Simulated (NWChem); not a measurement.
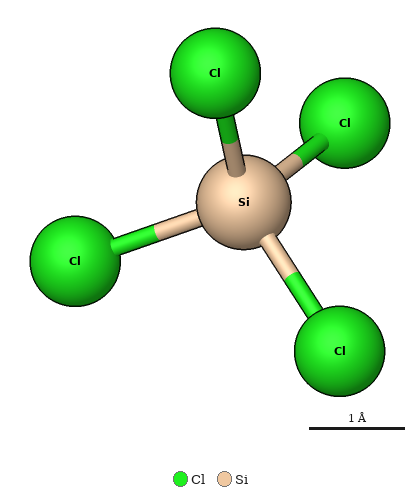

Figure 1. The structure (ball-and-stick view, seen at a tilt). Bond lengths as drawn: Cl–Si 2.02 Å.

## Single-point calculation of SiCl₄ (charge +1) (part 1 of 3)

System: SiCl₄, charge +1, multiplicity 2.
Method: HF/STO-3G, UHF (NWChem 7.3.0).

The run did not end well. The geometry is that of the parent species in another charge or spin state. The geometry comes from this level: PBE0-D4/def2-TZVP.

### Input
```
start struct
title "Cl4Si"
memory 2200 mb
charge 1

geometry noautosym nocenter noautoz
  Cl    -0.962600    -0.087600     1.762300
  Si     0.010000    -0.014700    -0.008300
  Cl     1.655400    -1.185900     0.078100
  Cl    -1.212100    -0.676900    -1.476100
  Cl     0.559300     1.891400    -0.397500
end

basis spherical bse
  * library STO-3G
end

scf
  nopen 1
  uhf
  thresh 1e-08
  maxiter 80
end

task scf energy
```

Machine: 1 thread of Intel Xeon (Sapphire Rapids), 16 GiB of memory available, shared host.

Command:
```bash
nwchem struct.nw > struct.out
```

### Output
```
Northwest Computational Chemistry Package (NWChem) 7.3.0
             --------------------------------------------------------

           Job information
           ---------------

    nwchem branch   = 7.3.0
    use scalapack   = T
    input           = struct.nw
    prefix          = struct.
    data base       = ./struct.db
    status          = startup
    nproc           =        1

           Memory information
           ------------------

    heap     =     72089594 doubles =      550.0 Mbytes
    stack    =     72089599 doubles =      550.0 Mbytes
    global   =    144179200 doubles =     1100.0 Mbytes (distinct from heap & stack)
    total    =    288358393 doubles =     2200.0 Mbytes
    verify   = yes
    hardfail = no

           Directory information
           ---------------------

  0 permanent = .
  0 scratch   = .

                                NWChem Input Module
                                -------------------

                                       Cl4Si
                                       -----

 Scaling coordinates for geometry "geometry" by  1.889725989
 (inverse scale =  0.529177249)

                             Geometry "geometry" -> ""
                             -------------------------

 Output coordinates in angstroms (scale by  1.889725989 to convert to a.u.)

  No.       Tag          Charge          X              Y              Z
 ---- ---------------- ---------- -------------- -------------- --------------
    1 Cl                  17.0000    -0.96260000    -0.08760000     1.76230000
    2 Si                  14.0000     0.01000000    -0.01470000    -0.00830000
    3 Cl                  17.0000     1.65540000    -1.18590000     0.07810000
    4 Cl                  17.0000    -1.21210000    -0.67690000    -1.47610000
    5 Cl                  17.0000     0.55930000     1.89140000    -0.39750000

      Atomic Mass
      -----------

      Cl                34.968850
      Si                27.976930

 Effective nuclear repulsion energy (a.u.)     527.1780155443

            Nuclear Dipole moment (a.u.)
            ----------------------------
        X                 Y               Z
 ---------------- ---------------- ----------------
     1.5495753106    -2.2843007750    -1.2861475078

            XYZ format geometry
            -------------------
     5
 geometry
 Cl                   -0.96260000    -0.08760000     1.76230000
 Si                    0.01000000    -0.01470000    -0.00830000
 Cl                    1.65540000    -1.18590000     0.07810000
 Cl                   -1.21210000    -0.67690000    -1.47610000
 Cl                    0.55930000     1.89140000    -0.39750000

 ==============================================================================
                                internuclear distances
 ------------------------------------------------------------------------------
       center one      |      center two      | atomic units |  angstroms
 ------------------------------------------------------------------------------
    2 Si               |   1 Cl               |     3.82000  |     2.02146
    3 Cl               |   2 Si               |     3.82011  |     2.02151
    4 Cl               |   2 Si               |     3.82009  |     2.02150
    5 Cl               |   2 Si               |     3.82006  |     2.02149
 ------------------------------------------------------------------------------
                         number of included internuclear distances:          4
 ==============================================================================

 ==============================================================================
                                 internuclear angles
 ------------------------------------------------------------------------------
        center 1       |       center 2       |       center 3       |  degrees
 ------------------------------------------------------------------------------
    1 Cl               |   2 Si               |   3 Cl               |   109.47
    1 Cl               |   2 Si               |   4 Cl               |   109.47
    1 Cl               |   2 Si               |   5 Cl               |   109.47
    3 Cl               |   2 Si               |   4 Cl               |   109.47
    3 Cl               |   2 Si               |   5 Cl               |   109.47
    4 Cl               |   2 Si               |   5 Cl               |   109.47
 ------------------------------------------------------------------------------
                            number of included internuclear angles:          6
 ==============================================================================

 Summary of "ao basis" -> "" (spherical)
 ------------------------------------------------------------------------------
       Tag                 Description            Shells   Functions and Types
 ---------------- ------------------------------  ------  ---------------------
 *                           STO-3G                   on all atoms

                      Basis "ao basis" -> "ao basis" (spherical)
                      -----
  [basis functions not shown]

 Summary of "ao basis" -> "ao basis" (spherical)
 ------------------------------------------------------------------------------
       Tag                 Description            Shells   Functions and Types
 ---------------- ------------------------------  ------  ---------------------
 Cl                          STO-3G                  5        9   3s2p
 Si                          STO-3G                  5        9   3s2p

                                 NWChem SCF Module
                                 -----------------

                                       Cl4Si

  ao basis        = "ao basis"
  functions       =    45
  atoms           =     5
  alpha electrons =    41
  beta  electrons =    40
  charge          =   1.00
  wavefunction    = UHF
  input vectors   = atomic
  output vectors  = ./struct.movecs
  use symmetry    = F
  symmetry adapt  = F

 Summary of "ao basis" -> "ao basis" (spherical)
 ------------------------------------------------------------------------------
       Tag                 Description            Shells   Functions and Types
 ---------------- ------------------------------  ------  ---------------------
 Cl                          STO-3G                  5        9   3s2p
 Si                          STO-3G                  5        9   3s2p

 Forming initial guess at       0.0s

      Superposition of Atomic Density Guess
      -------------------------------------

 Sum of atomic energies:       -2103.65717904

 Renormalizing density from      82.00 to     81

      Non-variational initial energy
      ------------------------------

 Total energy =   -2088.088954
 1-e energy   =   -3923.765509
 2-e energy   =    1308.498539
 HOMO         =      -0.619144
 LUMO         =      -0.083577

 Starting SCF solution at       0.1s

 ----------------------------------------------
         Quadratically convergent UHF

 Convergence threshold     :          1.000E-08
 Maximum no. of iterations :           80
 Integral*density screening:          1.000E-10
 ----------------------------------------------

              iter       energy          gnorm     gmax       time
             ----- ------------------- --------- --------- --------
                 1    -2103.5401307410  7.47D-01  2.67D-01      0.3
                 2    -2103.6829138485  9.36D-02  2.45D-02      0.6
                 3    -2103.6847256143  6.86D-03  5.17D-03      1.2
  ga_iter_lsolve: convergence stagnant ... aborting solve

 Disabled NR: increased maxiter to  90

                 4    -2103.6848810616  1.03D-02  3.46D-03      1.9
                 5    -2103.6849657143  1.30D-02  4.84D-03      2.2
                 6    -2103.6874228315  6.68D-02  2.26D-02      3.4
                 7    -2103.6875761033  7.43D-02  2.25D-02      4.6
                 8    -2103.6931030859  5.72D-02  1.89D-02      4.9
                 9    -2103.6974030169  5.03D-02  1.55D-02      5.2
                10    -2103.7007013821  5.82D-02  1.57D-02      5.7
                11    -2103.7043320296  4.90D-02  1.77D-02      6.0
                12    -2103.7079332849  4.18D-02  1.31D-02      6.3
                13    -2103.7096683122  3.71D-02  1.37D-02      6.6
                14    -2103.7112029630  2.71D-02  7.96D-03      6.9
                15    -2103.7116488474  1.40D-02  3.88D-03      7.2
                16    -2103.7117226903  5.83D-03  1.78D-03      7.5
                17    -2103.7117425292  2.22D-03  6.19D-04      7.8
                18    -2103.7117450469  8.83D-04  2.77D-04      8.1
                19    -2103.7117455415  5.97D-04  1.93D-04      8.4
                20    -2103.7117457974  4.34D-04  1.14D-04      8.7
                21    -2103.7117459732  3.56D-04  9.90D-05      9.0
                22    -2103.7117460461  1.78D-04  5.73D-05      9.3
                23    -2103.7117460594  8.49D-05  2.57D-05      9.6
                24    -2103.7117460625  3.65D-05  1.23D-05      9.9
                25    -2103.7117460635  2.94D-05  1.26D-05     10.2
                26    -2103.7117460654  7.05D-05  2.26D-05     10.8
                27    -2103.7117460723  9.96D-05  3.03D-05     11.1
                28    -2103.7117461061  3.66D-04  9.58D-05     11.6
                29    -2103.7117461818  4.98D-04  1.11D-04     11.9
                30    -2103.7117463314  4.65D-04  1.05D-04     12.2
                31    -2103.7117466933  1.05D-03  2.99D-04     12.6
                32    -2103.7117476158  1.31D-03  2.82D-04     13.1
                33    -2103.7117488515  1.33D-03  4.30D-04     13.5
                34    -2103.7117498189  8.73D-04  2.55D-04     13.8
                35    -2103.7117501255  3.69D-04  1.00D-04     14.1
                36    -2103.7117501761  1.37D-04  4.62D-05     14.4
                37    -2103.7117501829  9.74D-05  2.84D-05     14.7
                38    -2103.7117501853  3.79D-05  8.21D-06     15.0
                39    -2103.7117501861  3.34D-05  1.02D-05     15.3
                40    -2103.7117501865  2.44D-05  4.90D-06     15.6
                41    -2103.7117501868  1.26D-05  4.51D-06     16.1
                42    -2103.7117501869  7.11D-06  3.45D-06     16.4
                43    -2103.7117501869  9.27D-06  3.80D-06     16.7
                44    -2103.7117501870  8.90D-06  2.47D-06     17.2
                45    -2103.7117501871  3.00D-05  1.69D-05     17.8
                46    -2103.7117501880  6.67D-05  3.32D-05     18.4
                47    -2103.7117501920  9.77D-05  1.87D-05     18.8
                48    -2103.7117501986  1.20D-04  4.64D-05     19.1
                49    -2103.7117502054  8.64D-05  2.36D-05     19.4
                50    -2103.7117502107  1.09D-04  2.53D-05     19.7
                51    -2103.7117502164  1.03D-04  3.90D-05     20.0
                52    -2103.7117502188  4.70D-05  1.61D-05     20.3
                53    -2103.7117502195  2.41D-05  7.97D-06     20.6
                54    -2103.7117502196  9.97D-06  4.13D-06     20.9
                55    -2103.7117502196  3.73D-06  9.81D-07     21.2
                56    -2103.7117502196  1.90D-06  5.36D-07     21.5
                57    -2103.7117502196  7.05D-07  2.14D-07     21.8
                58    -2103.7117502196  9.61D-07  3.05D-07     22.1
                59    -2103.7117502196  1.20D-06  4.32D-07     22.6
                60    -2103.7117502196  4.73D-07  1.60D-07     23.0
                61    -2103.7117502196  4.04D-07  1.12D-07     23.3
                62    -2103.7117502196  6.36D-07  2.56D-07     23.8
                63    -2103.7117502196  1.37D-06  5.87D-07     24.5
                64    -2103.7117502196  1.24D-06  3.17D-07     25.3
                65    -2103.7117502196  6.19D-06  2.66D-06     26.0
                66    -2103.7117502196  6.38D-06  2.80D-06     26.6
                67    -2103.7117502197  5.64D-06  2.12D-06     27.2
                68    -2103.7117502197  4.68D-06  1.33D-06     27.8
                69    -2103.7117502197  8.85D-06  3.78D-06     28.2
                70    -2103.7117502197  3.00D-06  1.06D-06     28.5
                71    -2103.7117502197  1.44D-06  4.03D-07     28.8
                72    -2103.7117502197  9.65D-07  3.24D-07     29.1
                73    -2103.7117502197  9.67D-07  3.61D-07     29.5
                74    -2103.7117502197  7.19D-07  2.75D-07     29.9
                75    -2103.7117502197  1.87D-07  4.67D-08     30.2
                76    -2103.7117502197  1.65D-07  6.15D-08     30.5
                77    -2103.7117502197  6.17D-08  2.41D-08     30.8
                78    -2103.7117502197  4.51D-08  1.44D-08     31.3
                79    -2103.7117502197  1.83D-08  4.22D-09     31.6
                80    -2103.7117502197  3.25D-08  1.16D-08     32.0
                81    -2103.7117502197  3.05D-08  9.37D-09     32.5
                82    -2103.7117502197  2.72D-08  5.29D-09     33.1
                83    -2103.7117502197  5.11D-08  1.28D-08     33.9
                84    -2103.7117502197  1.13D-07  3.86D-08     34.6
                85    -2103.7117502197  1.26D-07  2.88D-08     35.2
                86    -2103.7117502197  3.61D-07  1.27D-07     36.0
                87    -2103.7117502197  4.71D-07  1.92D-07     36.6
                88    -2103.7117502197  3.11D-07  1.15D-07     37.0
                89    -2103.7117502197  1.85D-07  5.71D-08     37.3
                90    -2103.7117502197  2.18D-07  8.95D-08     37.6

      Calculation failed to converge
      ------------------------------

       Final UHF  results
       ------------------

         Total SCF energy =  -2103.711750219668
      One electron energy =  -3943.594928331495
      Two electron energy =   1312.705162567530
 Nuclear repulsion energy =    527.178015544298

                       Sz =      0.5000
                 Sz(Sz+1) =      0.7500
                      S^2 =      0.7526

        Time for solution =     37.5s

          Final alpha eigenvalues
          -----------------------

              1
    1 -104.2753
    2 -103.9734
    3 -103.9580
    4 -103.9576
    5  -68.5031
    6  -10.9365
    7  -10.6534
    8  -10.6389
    9  -10.6386
   10   -8.3937
   11   -8.3754
   12   -8.3694
   13   -8.0987
   14   -8.0910
   15   -8.0905
   16   -8.0832
   17   -8.0829
   18   -8.0765
   19   -8.0763
   20   -8.0762
   21   -8.0760
   22   -6.4675
   23   -4.4930
   24   -4.4918
   25   -4.4916
   26   -1.5104
   27   -1.3251
   28   -1.2687
   29   -1.2610
   30   -0.9732
   31   -0.9338
   32   -0.8728
   33   -0.8222
   34   -0.7387
   35   -0.7314
   36   -0.6749
   37   -0.6552
   38   -0.6527
   39   -0.6382
   40   -0.6362
   41   -0.6323
   42   -0.0789
   43    0.0754
   44    0.0826
   45    0.0876

          Final beta eigenvalues
          ----------------------

              1
    1 -104.2675
    2 -103.9728
    3 -103.9579
    4 -103.9576
    5  -68.5037
    6  -10.9257
    7  -10.6527
    8  -10.6388
    9  -10.6385
   10   -8.3701
   11   -8.3649
   12   -8.3520
   13   -8.0959
   14   -8.0903
   15   -8.0902
   16   -8.0828
   17   -8.0824
   18   -8.0765
   19   -8.0763
   20   -8.0761
   21   -8.0759
   22   -6.4687
   23   -4.4943
   24   -4.4935
   25   -4.4925
   26   -1.4118
   27   -1.3107
   28   -1.2640
   29   -1.2601
   30   -0.9467
   31   -0.8424
   32   -0.8119
   33   -0.7434
   34   -0.7274
   35   -0.6659
   36   -0.6537
   37   -0.6501
   38   -0.6372
   39   -0.6347
   40   -0.6316
   41   -0.3691
   42   -0.0686
   43    0.0775
   44    0.0860
   45    0.0890

                    UHF Final Alpha Molecular Orbital Analysis
                    ------------------------------------------

 Vector   27  Occ=1.000000D+00  E=-1.325109D+00
              MO Center=  3.5D-01, -1.3D-01, -3.0D-01, r^2= 3.3D+00
   Bfn.  Coefficient  Atom+Function         Bfn.  Coefficient  Atom+Function
  ----- ------------  ---------------      ----- ------------  ---------------
    24      0.537146  3 Cl s                 33      0.429897  4 Cl s
    42      0.427939  5 Cl s                 15      0.276819  2 Si s
     6     -0.249437  1 Cl s                 20     -0.162334  3 Cl s

 Vector   28  Occ=1.000000D+00  E=-1.268730D+00
              MO Center=  6.9D-01, -4.0D-01, -2.8D-01, r^2= 3.4D+00
   Bfn.  Coefficient  Atom+Function         Bfn.  Coefficient  Atom+Function
  ----- ------------  ---------------      ----- ------------  ---------------
    24      0.741242  3 Cl s                 33     -0.438113  4 Cl s
    42     -0.422670  5 Cl s                 20     -0.215052  3 Cl s

 Vector   29  Occ=1.000000D+00  E=-1.260974D+00
              MO Center= -2.7D-01,  5.3D-01, -7.8D-01, r^2= 3.1D+00
   Bfn.  Coefficient  Atom+Function         Bfn.  Coefficient  Atom+Function
  ----- ------------  ---------------      ----- ------------  ---------------
    42     -0.684213  5 Cl s                 33      0.673322  4 Cl s
    38      0.199362  5 Cl s                 29     -0.196145  4 Cl s
```

Timing: the NWChem run behind this (5 atoms in its input) lasted 38 s of wall time on one thread of Intel Xeon Platinum 8488C (Sapphire Rapids). The machine was shared with other jobs, which can slow a run.
